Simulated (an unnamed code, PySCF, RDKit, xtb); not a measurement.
# Which structure has the formula CH6AlFOSi?, part 2 of 3

Given the formula CH6AlFOSi and nothing else, which arrangement of the atoms is the most stable in the gas at 298.15 K, and what are its properties?

xtb, the unnamed code and PySCF; isolated molecules.

### 6 Refinement at PBE0-D3(BJ)/def2-SVP

6 candidates are relaxed at PBE0-D3(BJ)/def2-SVP (chosen among the lowest in one piece). The first, c159a:

File input.yaml:

```yaml
crystal:
  periodic: [false, false, false]
  atoms:
    - {symbol: C, position_ang: [-0.726802, -0.039428, 0.559551]}
    - {symbol: Al, position_ang: [1.215141, 0.259795, 0.310356]}
    - {symbol: F, position_ang: [2.076741, -0.517348, -0.869034]}
    - {symbol: O, position_ang: [2.083292, 1.299570, 1.293312]}
    - {symbol: Si, position_ang: [2.921488, 2.319484, 2.254356]}
    - {symbol: H, position_ang: [-1.181798, 0.791417, 1.097309]}
    - {symbol: H, position_ang: [-0.914266, -0.946440, 1.134936]}
    - {symbol: H, position_ang: [-1.235254, -0.159263, -0.396775]}
    - {symbol: H, position_ang: [3.693564, 1.488012, 3.178585]}
    - {symbol: H, position_ang: [1.922116, 3.129541, 2.954865]}
    - {symbol: H, position_ang: [3.771955, 3.133250, 1.385874]}
basis:
  gaussian:
    orbitals: def2-SVP
hamiltonian:
  xc: pbe0
  dispersion: d3bj
scf:
  lower_state_search: off
relax:
  f_tol: 0.003
```

Run with:

```
$ dft run input.yaml --threads 2 --pin off --max-ram 4350MiB --events-out events.jsonl --progress --plain --runs-dir runs
```

Log:

```text
Warning: RAYON_NUM_THREADS=2 ignored (pool sized by the plan → 2); use --threads N
The last accepted step is kept in runs//last_step.txt (removed where the run ends without a failure and the disk answers)
Functional definition: PBE0
  name "PBE0"
  parameter a = 0.25
  parameter kappa = 0.804
  parameter beta = 0.06672455060314922
  exchange = (1 - a)*pbe_x(kappa = kappa, mu = beta*pi^2/3) + a*exact_x
  correlation = pbe_c(beta = beta)
these checks for a lower state are left out or cut short: stability, starts, cluster_reference, orbital_swaps, neighbouring_geometries, increment
1099 factors; integrals over basis functions are off by at most 3.8e-4 eV
mean field evaluation 1: about -20346.2899 eV, gradient 7.2e1 eV
mean field evaluation 2: about -20334.7869 eV, gradient 1.0e2 eV
mean field evaluation 4: about -20356.1035 eV, gradient 4.0e0 eV
mean field evaluation 8: about -20356.1481 eV, gradient 2.3e-2 eV
mean field evaluation 16: about -20356.1481 eV, gradient 4.6e-6 eV
mean field -20356.14807582 eV, -748.0746438935 hartree, gradient 4.6e-6 eV, S^2 0.000000; 0 other end points of the search recorded, 0 dependent functions left out
the calculation of the forces begins
reference -20356.14811018 eV, -748.0746451563 hartree; 28, 28 occupied and 80, 80 virtual orbitals, 1099 factors
relax step   1: F+E_penalty+E_count = -20356.31841114 eV  Δ(F+E_penalty+E_count) = +0.000e0 eV  max|allowed force component| = 1.003e0 eV/Å  Δτ_max = 0.0000 Å  (13 SCF iters, accepted)
these checks for a lower state are left out or cut short: stability, starts, cluster_reference, orbital_swaps, neighbouring_geometries, increment
1099 factors; integrals over basis functions are off by at most 3.7e-4 eV
mean field -20356.25357224 eV, -748.0785208155 hartree, gradient 7.9e-7 eV, S^2 0.000000; 0 other end points of the search recorded, 0 dependent functions left out
the calculation of the forces begins
reference -20356.25360679 eV, -748.0785220853 hartree; 28, 28 occupied and 80, 80 virtual orbitals, 1099 factors
relax step   2: F+E_penalty+E_count = -20356.42285195 eV  Δ(F+E_penalty+E_count) = -1.044e-1 eV  max|allowed force component| = 4.823e-1 eV/Å  Δτ_max = 0.0891 Å  (20 SCF iters, accepted)
these checks for a lower state are left out or cut short: stability, starts, cluster_reference, orbital_swaps, neighbouring_geometries, increment
1099 factors; integrals over basis functions are off by at most 3.8e-4 eV
mean field -20356.25952628 eV, -748.0787396225 hartree, gradient 8.0e-7 eV, S^2 0.000000; 0 other end points of the search recorded, 0 dependent functions left out
the calculation of the forces begins
reference -20356.25956087 eV, -748.0787408938 hartree; 28, 28 occupied and 80, 80 virtual orbitals, 1099 factors
relax step   3: F+E_penalty+E_count = -20356.42859969 eV  Δ(F+E_penalty+E_count) = -5.748e-3 eV  max|allowed force component| = 1.132e-1 eV/Å  Δτ_max = 0.0277 Å  (21 SCF iters, accepted)
[... from here on, the SCF cycles and remarks between the steps are left out ...]
relax step   4: F+E_penalty+E_count = -20356.42967893 eV  Δ(F+E_penalty+E_count) = -1.079e-3 eV  max|allowed force component| = 3.479e-2 eV/Å  Δτ_max = 0.0212 Å  (21 SCF iters, accepted)
relax step   5: F+E_penalty+E_count = -20356.42996216 eV  Δ(F+E_penalty+E_count) = -2.832e-4 eV  max|allowed force component| = 1.506e-2 eV/Å  Δτ_max = 0.0060 Å  (14 SCF iters, accepted)
relax step   6: F+E_penalty+E_count = -20356.43009389 eV  Δ(F+E_penalty+E_count) = -1.317e-4 eV  max|allowed force component| = 1.701e-2 eV/Å  Δτ_max = 0.0079 Å  (14 SCF iters, accepted)
relax step   7: F+E_penalty+E_count = -20356.43039575 eV  Δ(F+E_penalty+E_count) = -3.019e-4 eV  max|allowed force component| = 2.504e-2 eV/Å  Δτ_max = 0.0148 Å  (21 SCF iters, accepted)
relax step   8: F+E_penalty+E_count = -20356.43141750 eV  Δ(F+E_penalty+E_count) = -1.022e-3 eV  max|allowed force component| = 5.382e-2 eV/Å  Δτ_max = 0.0668 Å  (20 SCF iters, accepted)
relax step   9: F+E_penalty+E_count = -20356.43208684 eV  Δ(F+E_penalty+E_count) = -6.693e-4 eV  max|allowed force component| = 6.566e-2 eV/Å  Δτ_max = 0.0661 Å  (19 SCF iters, accepted)
relax step  10: F+E_penalty+E_count = -20356.43255482 eV  Δ(F+E_penalty+E_count) = -4.680e-4 eV  max|allowed force component| = 6.854e-2 eV/Å  Δτ_max = 0.0108 Å  (14 SCF iters, accepted)
relax step  11: F+E_penalty+E_count = -20356.43306423 eV  Δ(F+E_penalty+E_count) = -5.094e-4 eV  max|allowed force component| = 3.472e-2 eV/Å  Δτ_max = 0.0254 Å  (21 SCF iters, accepted)
relax step  12: F+E_penalty+E_count = -20356.43318813 eV  Δ(F+E_penalty+E_count) = -1.239e-4 eV  max|allowed force component| = 4.375e-2 eV/Å  Δτ_max = 0.0168 Å  (21 SCF iters, accepted)
relax step  13: F+E_penalty+E_count = -20356.43335186 eV  Δ(F+E_penalty+E_count) = -1.637e-4 eV  max|allowed force component| = 2.425e-2 eV/Å  Δτ_max = 0.0201 Å  (21 SCF iters, accepted)
relax step  14: F+E_penalty+E_count = -20356.43338624 eV  Δ(F+E_penalty+E_count) = -3.438e-5 eV  max|allowed force component| = 1.713e-2 eV/Å  Δτ_max = 0.0216 Å  (21 SCF iters, accepted)
relax step  15: F+E_penalty+E_count = -20356.43338315 eV  Δ(F+E_penalty+E_count) = +3.085e-6 eV  max|allowed force component| = 1.172e-2 eV/Å  Δτ_max = 0.0091 Å  (14 SCF iters, rejected (line search))
relax step  16: F+E_penalty+E_count = -20356.43341104 eV  Δ(F+E_penalty+E_count) = -2.481e-5 eV  max|allowed force component| = 5.920e-3 eV/Å  Δτ_max = 0.0025 Å  (12 SCF iters, accepted)
relax step  17: F+E_penalty+E_count = -20356.43343202 eV  Δ(F+E_penalty+E_count) = -2.097e-5 eV  max|allowed force component| = 2.808e-3 eV/Å  Δτ_max = 0.0077 Å  (12 SCF iters, accepted)
relax step  18: F+E_penalty+E_count = -20356.43346207 eV  Δ(F+E_penalty+E_count) = -3.006e-5 eV  max|allowed force component| = 1.443e-2 eV/Å  Δτ_max = 0.0207 Å  (21 SCF iters, accepted)
relax step  19: F+E_penalty+E_count = -20356.43347701 eV  Δ(F+E_penalty+E_count) = -1.494e-5 eV  max|allowed force component| = 2.002e-2 eV/Å  Δτ_max = 0.0196 Å  (21 SCF iters, accepted)
relax step  20: F+E_penalty+E_count = -20356.43343986 eV  Δ(F+E_penalty+E_count) = +3.715e-5 eV  max|allowed force component| = 3.642e-2 eV/Å  Δτ_max = 0.0207 Å  (21 SCF iters, rejected (line search))
relax step  21: F+E_penalty+E_count = -20356.43351095 eV  Δ(F+E_penalty+E_count) = -3.394e-5 eV  max|allowed force component| = 1.454e-2 eV/Å  Δτ_max = 0.0083 Å  (13 SCF iters, accepted)
relax step  22: F+E_penalty+E_count = -20356.43353470 eV  Δ(F+E_penalty+E_count) = -2.375e-5 eV  max|allowed force component| = 1.489e-2 eV/Å  Δτ_max = 0.0151 Å  (13 SCF iters, accepted)
relax step  23: F+E_penalty+E_count = -20356.43355329 eV  Δ(F+E_penalty+E_count) = -1.859e-5 eV  max|allowed force component| = 1.685e-2 eV/Å  Δτ_max = 0.0151 Å  (13 SCF iters, accepted)
relax step  24: F+E_penalty+E_count = -20356.43356935 eV  Δ(F+E_penalty+E_count) = -1.606e-5 eV  max|allowed force component| = 1.804e-2 eV/Å  Δτ_max = 0.0122 Å  (12 SCF iters, accepted)
relax step  25: F+E_penalty+E_count = -20356.43358922 eV  Δ(F+E_penalty+E_count) = -1.987e-5 eV  max|allowed force component| = 1.747e-2 eV/Å  Δτ_max = 0.0151 Å  (12 SCF iters, accepted)
relax step  26: F+E_penalty+E_count = -20356.43360957 eV  Δ(F+E_penalty+E_count) = -2.035e-5 eV  max|allowed force component| = 1.428e-2 eV/Å  Δτ_max = 0.0137 Å  (13 SCF iters, accepted)
relax step  27: F+E_penalty+E_count = -20356.43307173 eV  Δ(F+E_penalty+E_count) = +5.378e-4 eV  max|allowed force component| = 1.028e-1 eV/Å  Δτ_max = 0.0857 Å  (19 SCF iters, rejected (line search))
relax step  28: F+E_penalty+E_count = -20356.43363050 eV  Δ(F+E_penalty+E_count) = -2.093e-5 eV  max|allowed force component| = 1.128e-2 eV/Å  Δτ_max = 0.0133 Å  (13 SCF iters, accepted)
relax step  29: F+E_penalty+E_count = -20356.43365060 eV  Δ(F+E_penalty+E_count) = -2.010e-5 eV  max|allowed force component| = 6.733e-3 eV/Å  Δτ_max = 0.0147 Å  (13 SCF iters, accepted)
relax step  30: F+E_penalty+E_count = -20356.43281733 eV  Δ(F+E_penalty+E_count) = +8.333e-4 eV  max|allowed force component| = 1.515e-1 eV/Å  Δτ_max = 0.0918 Å  (19 SCF iters, rejected (line search))
relax step  31: F+E_penalty+E_count = -20356.43363836 eV  Δ(F+E_penalty+E_count) = +1.224e-5 eV  max|allowed force component| = 1.558e-2 eV/Å  Δτ_max = 0.0013 Å  (13 SCF iters, rejected (line search))
relax step  32: F+E_penalty+E_count = -20356.43365344 eV  Δ(F+E_penalty+E_count) = -2.846e-6 eV  max|allowed force component| = 1.466e-3 eV/Å  Δτ_max = 0.0006 Å  (12 SCF iters, accepted)
relax step  33: F+E_penalty+E_count = -20356.43366122 eV  Δ(F+E_penalty+E_count) = -7.775e-6 eV  max|allowed force component| = 2.098e-3 eV/Å  Δτ_max = 0.0075 Å  (12 SCF iters, accepted)
relax step  34: F+E_penalty+E_count = -20356.43360523 eV  Δ(F+E_penalty+E_count) = +5.599e-5 eV  max|allowed force component| = 3.905e-2 eV/Å  Δτ_max = 0.0442 Å  (20 SCF iters, rejected (line search))
relax step  35: F+E_penalty+E_count = -20356.43367120 eV  Δ(F+E_penalty+E_count) = -9.986e-6 eV  max|allowed force component| = 9.341e-3 eV/Å  Δτ_max = 0.0221 Å  (21 SCF iters, accepted)
relax step  36: F+E_penalty+E_count = -20356.43367455 eV  Δ(F+E_penalty+E_count) = -3.346e-6 eV  max|allowed force component| = 1.758e-2 eV/Å  Δτ_max = 0.0165 Å  (21 SCF iters, accepted)
relax step  37: F+E_penalty+E_count = -20356.43368260 eV  Δ(F+E_penalty+E_count) = -8.052e-6 eV  max|allowed force component| = 1.080e-2 eV/Å  Δτ_max = 0.0049 Å  (12 SCF iters, accepted)
relax step  38: F+E_penalty+E_count = -20356.43368684 eV  Δ(F+E_penalty+E_count) = -4.239e-6 eV  max|allowed force component| = 6.229e-3 eV/Å  Δτ_max = 0.0013 Å  (12 SCF iters, accepted)
relax step  39: F+E_penalty+E_count = -20356.43369267 eV  Δ(F+E_penalty+E_count) = -5.826e-6 eV  max|allowed force component| = 3.132e-3 eV/Å  Δτ_max = 0.0075 Å  (12 SCF iters, accepted)
relax step  40: F+E_penalty+E_count = -20356.43370124 eV  Δ(F+E_penalty+E_count) = -8.572e-6 eV  max|allowed force component| = 6.587e-3 eV/Å  Δτ_max = 0.0193 Å  (21 SCF iters, accepted)
relax step  41: F+E_penalty+E_count = -20356.43368802 eV  Δ(F+E_penalty+E_count) = +1.322e-5 eV  max|allowed force component| = 2.352e-2 eV/Å  Δτ_max = 0.0374 Å  (20 SCF iters, rejected (line search))
relax step  42: F+E_penalty+E_count = -20356.43370674 eV  Δ(F+E_penalty+E_count) = -5.506e-6 eV  max|allowed force component| = 8.700e-3 eV/Å  Δτ_max = 0.0177 Å  (21 SCF iters, accepted)
relax step  43: F+E_penalty+E_count = -20356.43370807 eV  Δ(F+E_penalty+E_count) = -1.331e-6 eV  max|allowed force component| = 9.331e-3 eV/Å  Δτ_max = 0.0062 Å  (12 SCF iters, accepted)
relax step  44: F+E_penalty+E_count = -20356.43370800 eV  Δ(F+E_penalty+E_count) = +7.648e-8 eV  max|allowed force component| = 7.406e-3 eV/Å  Δτ_max = 0.0130 Å  (12 SCF iters, rejected (line search))
relax step  45: F+E_penalty+E_count = -20356.43370325 eV  Δ(F+E_penalty+E_count) = +4.827e-6 eV  max|allowed force component| = 9.564e-3 eV/Å  Δτ_max = 0.0063 Å  (13 SCF iters, rejected (line search))
relax step  46: F+E_penalty+E_count = -20356.43371169 eV  Δ(F+E_penalty+E_count) = -3.614e-6 eV  max|allowed force component| = 6.143e-3 eV/Å  Δτ_max = 0.0031 Å  (12 SCF iters, accepted)
these checks for a lower state are left out or cut short: stability, starts, cluster_reference, orbital_swaps, neighbouring_geometries, increment
1099 factors; integrals over basis functions are off by at most 3.6e-4 eV
mean field -20356.26510831 eV, -748.0789447583 hartree, gradient 8.3e-7 eV, S^2 0.000000; 0 other end points of the search recorded, 0 dependent functions left out
the calculation of the forces begins
reference -20356.26514272 eV, -748.0789460228 hartree; 28, 28 occupied and 80, 80 virtual orbitals, 1099 factors
relax step  47: F+E_penalty+E_count = -20356.43371612 eV  Δ(F+E_penalty+E_count) = -4.431e-6 eV  max|allowed force component| = 2.840e-3 eV/Å  Δτ_max = 0.0176 Å  (21 SCF iters, accepted)
Total energy: -20356.43375053 eV, -748.0851422456 hartree
Atom 0 at    -0.772086    -0.089577     0.485593 Å, force    -0.002698    -0.001021     0.000044 eV/Å
Atom 1 at     1.130290     0.233535     0.443204 Å, force    -0.002530    -0.000808     0.000318 eV/Å
Atom 2 at     2.093176    -0.625293    -0.609396 Å, force     0.000983     0.000125    -0.000045 eV/Å
Atom 3 at     1.906110     1.362419     1.433342 Å, force     0.002318     0.001173     0.000494 eV/Å
Atom 4 at     2.946530     2.358151     2.233230 Å, force    -0.000646    -0.000365    -0.000449 eV/Å
Atom 5 at    -1.286325     0.558031     1.211126 Å, force     0.001090    -0.001658    -0.001883 eV/Å
Atom 6 at    -0.981723    -1.138665     0.750939 Å, force     0.000606     0.002840    -0.000742 eV/Å
Atom 7 at    -1.218303     0.081268    -0.507562 Å, force     0.000706    -0.000328     0.002141 eV/Å
Atom 8 at     3.847275     1.563768     3.122947 Å, force     0.000177    -0.000247    -0.000047 eV/Å
Atom 9 at     2.176963     3.324426     3.073995 Å, force    -0.000084     0.000186     0.000117 eV/Å
Atom 10 at     3.784269     3.130526     1.265917 Å, force     0.000077     0.000103     0.000052 eV/Å
Dipole moment:    -0.326659     0.064061     0.127188 e Å
Checks for a lower state left out: stability, starts, cluster_reference, orbital_swaps, neighbouring_geometries, increment
```

Run time: 2 min. Hardware: 2 threads of Arm Neoverse V1, shared host.

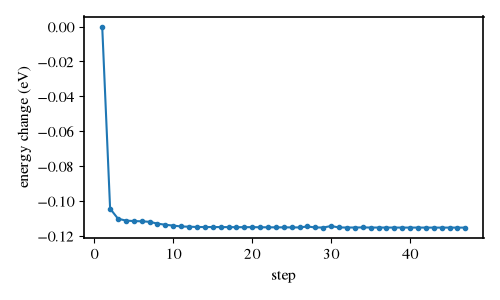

Energy along the run, all evaluated steps.

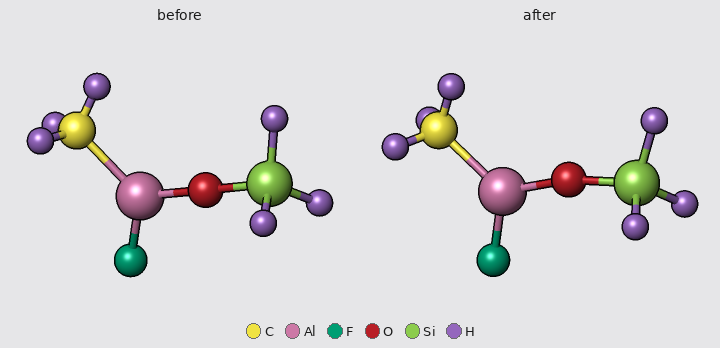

Before and after, at one scale.

After the run. Bond lengths: C1–Al2 1.930 Å, Al2–F3 1.665 Å, Al2–O4 1.690 Å, O4–Si5 1.647 Å, C1–H6 1.100 Å, C1–H7 1.102 Å, C1–H8 1.102 Å, Si5–H9 1.495 Å, Si5–H10 1.494 Å, Si5–H11 1.495 Å. Some angles: C1–Al2–F3 119.8°, C1–Al2–O4 123.5°, F3–Al2–O4 116.7°, Al2–O4–Si5 168.0°, Al2–C1–H6 112.1°, Al2–C1–H7 110.6°, Al2–C1–H8 110.7°, O4–Si5–H9 110.4°, O4–Si5–H10 109.8°, O4–Si5–H11 110.6°.

### 7 After refinement

```
label     spin  r2SCAN-D4/def2-SVP (kcal/mol)  PBE0-D3(BJ)/def2-SVP, relaxed (kcal/mol)     time                   note
c159a  singlet                            0.0                                       0.0    2 min                       
c515a  singlet                            1.0                                       0.3     51 s                       
c676a  singlet                            9.9                                       9.0    2 min                       
c676b  singlet                           10.0                                       9.0  3.8 min  same minimum as c676a
c898b  singlet                           11.9                                      10.7  2.1 min                       
c898a  singlet                           12.0                                      10.7  2.9 min  same minimum as c898b
```

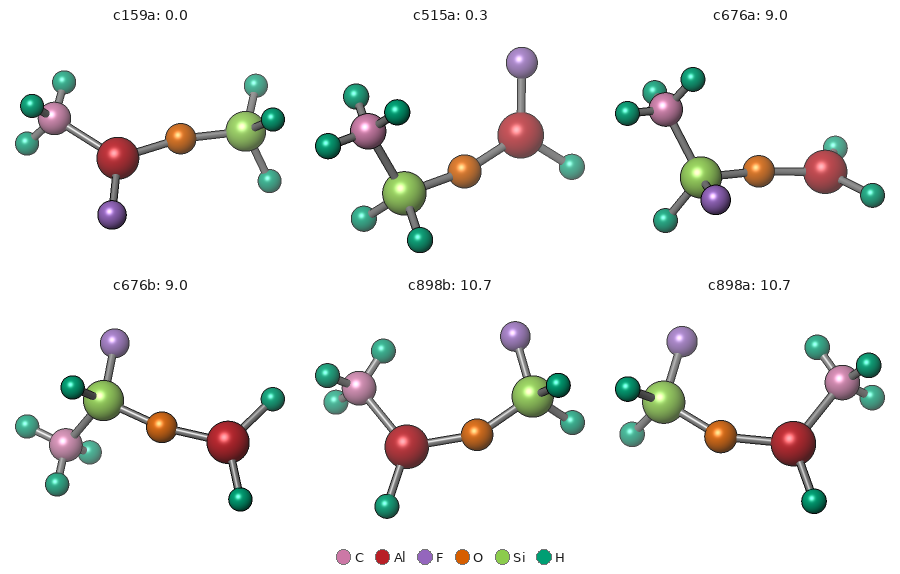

The relaxed structures, with energies at PBE0-D3(BJ)/def2-SVP in kcal/mol.

### 8 Vibrations and thermal terms

The lowest few in one piece go on as finalists (c898b drops out). Harmonic vibrations at PBE0-D3(BJ)/def2-SVP test each finalist and give the zero-point energy and the thermal terms. The first, c159a:

File input.yaml:

```yaml
crystal:
  periodic: [false, false, false]
  atoms:
    - {symbol: C, position_ang: [-0.772086, -0.089577, 0.485593]}
    - {symbol: Al, position_ang: [1.130290, 0.233535, 0.443204]}
    - {symbol: F, position_ang: [2.093176, -0.625293, -0.609396]}
    - {symbol: O, position_ang: [1.906110, 1.362419, 1.433342]}
    - {symbol: Si, position_ang: [2.946530, 2.358151, 2.233230]}
    - {symbol: H, position_ang: [-1.286325, 0.558031, 1.211126]}
    - {symbol: H, position_ang: [-0.981723, -1.138665, 0.750939]}
    - {symbol: H, position_ang: [-1.218303, 0.081268, -0.507562]}
    - {symbol: H, position_ang: [3.847275, 1.563768, 3.122947]}
    - {symbol: H, position_ang: [2.176963, 3.324426, 3.073995]}
    - {symbol: H, position_ang: [3.784269, 3.130526, 1.265917]}
basis:
  gaussian:
    orbitals: def2-SVP
magnetization:
  spin_polarized: false
  initial_magnetization: 0
hamiltonian:
  xc: {name: PBE0}
  dispersion: d3bj
scf:
  lower_state_search: off
phonons: {}
```

Run with:

```
$ dft run input.yaml --threads 2 --pin off --max-ram 4350MiB --events-out events.jsonl --progress --plain --runs-dir runs
```

Log (excerpt; [...] marks lines left out):

```text
Warning: RAYON_NUM_THREADS=2 ignored (pool sized by the plan → 2); use --threads N
Functional definition: PBE0
  name "PBE0"
[...]
1105 factors; integrals over basis functions are off by at most 3.7e-4 eV
[...]
mean field -20356.26510315 eV, -748.0789445687 hartree, gradient 4.8e-6 eV, S^2 0.000000; 0 other end points of the search recorded, 0 dependent functions left out
[...]
Atom 10 at     3.784269     3.130526     1.265917 Å, force     0.000085     0.000110     0.000045 eV/Å
Dipole moment:    -0.326659     0.064061     0.127190 e Å
Vibrations: 9.63 34.33 41.90 77.09 171.84 246.00 258.90 485.00 666.88 679.95 720.57 736.89 738.43 885.71 951.83 954.82 1000.36 1141.97 1218.22 1421.41 1425.15 2230.27 2230.59 2235.78 3057.05 3153.34 3174.50 cm⁻¹, zero-point energy 1.856566 eV
Checks for a lower state left out: stability, starts, cluster_reference, orbital_swaps, neighbouring_geometries, increment
```

Run time: 2 min. Hardware: 2 threads of Arm Neoverse V1, shared host.

### 9 Thermal terms of the finalists

At 298.15 K and 1 atm, ideal gas, rigid rotor and harmonic oscillator:

```
label                   SMILES     spin  point group  lowest mode (cm⁻¹)  zero-point (kcal/mol)  G − E (kcal/mol)
c159a  [CH3][Al]([F])[O][SiH3]  singlet           C1                  10                   42.8              19.0
c515a       C[SiH2][O][AlH][F]  singlet           C1                   7                   42.9              19.9
c676a      C[Si@H](F)[O][AlH2]  singlet           C1                  29                   42.1              19.8
```

Chiral structures get −RT ln 2 for their mirror image.

### 10 The final energy

Single points at CCSD(T)/def2-SVP + MP2/def2-TZVPP - MP2/def2-SVP on the refined geometries decide the order.

c159a, CCSD(T)/def2-SVP:

input.yaml, as its differences from that of step 8:

```diff
@@ -17,10 +17,4 @@
     orbitals: def2-SVP
-magnetization:
-  spin_polarized: false
-  initial_magnetization: 0
-hamiltonian:
-  xc: {name: PBE0}
-  dispersion: d3bj
-scf:
-  lower_state_search: off
-phonons: {}
+correlation:
+  method: ccsd_t
+  frozen_orbitals: {H: 0, F: 1, Al: 5, Si: 5, O: 1, C: 1}
```

Run with:

```
$ dft run input.yaml --threads 2 --pin off --max-ram 4350MiB --events-out events.jsonl --progress --plain --runs-dir runs
```

Log (excerpt; [...] marks lines left out):

```text
Warning: RAYON_NUM_THREADS=2 ignored (pool sized by the plan → 2); use --threads N
Functional definition: HF
  name "HF"
[...]
1034 factors; integrals over basis functions are off by at most 1.2e-3 eV
[...]
mean field -20309.73122183 eV, -746.3688559721 hartree, gradient 8.9e-7 eV, S^2 0.000000; 0 other end points of the search recorded, 0 dependent functions left out
13 core orbitals not correlated: weight in the atoms' cores, before any rotation towards them, 1.000 or more for the frozen orbitals, at most 0.000 for the correlated occupied ones
reference -20309.73122183 eV, -746.3688559721 hartree; 15, 15 occupied and 80, 80 virtual orbitals, 1034 factors
second order -18.32235967 eV of doubles, -0.00000000 eV of singles
cycle   1  -18.95064193 eV  change   -6.3e-1 eV  update   1.0e-1
[...]
cycle   9  -19.55338250 eV  change   -9.6e-6 eV  update   1.3e-5
perturbative correction -0.39474799 eV, -0.0145067211 hartree
Total energy: -20329.67935233 eV, -747.1019362464 hartree
```

Run time: 9.3 s. Hardware: 2 threads of Arm Neoverse V1, shared host.

### 11 c159a at MP2/def2-TZVPP

input.yaml, as its differences from that of step 10:

```diff
@@ -15,6 +15,4 @@
 basis:
-  gaussian:
-    orbitals: def2-SVP
-correlation:
-  method: ccsd_t
-  frozen_orbitals: {H: 0, F: 1, Al: 5, Si: 5, O: 1, C: 1}
+  gaussian: {orbitals: def2-TZVPP}
+total_charge: 0
+correlation: {method: mp2, frozen_orbitals: {H: 0, F: 1, Al: 5, Si: 5, O: 1, C: 1}}
```

Run with:

```
$ dft run input.yaml --threads 2 --pin off --max-ram 4350MiB --events-out events.jsonl --progress --plain --runs-dir runs
```

Log (excerpt; [...] marks lines left out):

```text
Warning: RAYON_NUM_THREADS=2 ignored (pool sized by the plan → 2); use --threads N
Functional definition: HF
  name "HF"
[...]
1539 factors; integrals over basis functions are off by at most 1.1e-3 eV
[...]
mean field -20322.30222356 eV, -746.8308317647 hartree, gradient 1.2e-6 eV, S^2 0.000000; 0 other end points of the search recorded, 0 dependent functions left out
13 core orbitals not correlated: weight in the atoms' cores, before any rotation towards them, 1.000 or more for the frozen orbitals, at most 0.000 for the correlated occupied ones
reference -20322.30222356 eV, -746.8308317647 hartree; 15, 15 occupied and 233, 233 virtual orbitals, 1539 factors
second order -23.53420073 eV of doubles, -0.00000000 eV of singles
Total energy: -20345.83642429 eV, -747.6956976895 hartree
```

Wall time 6 s (2 threads of Arm Neoverse V1, shared host).

[end of part 2 of 3]
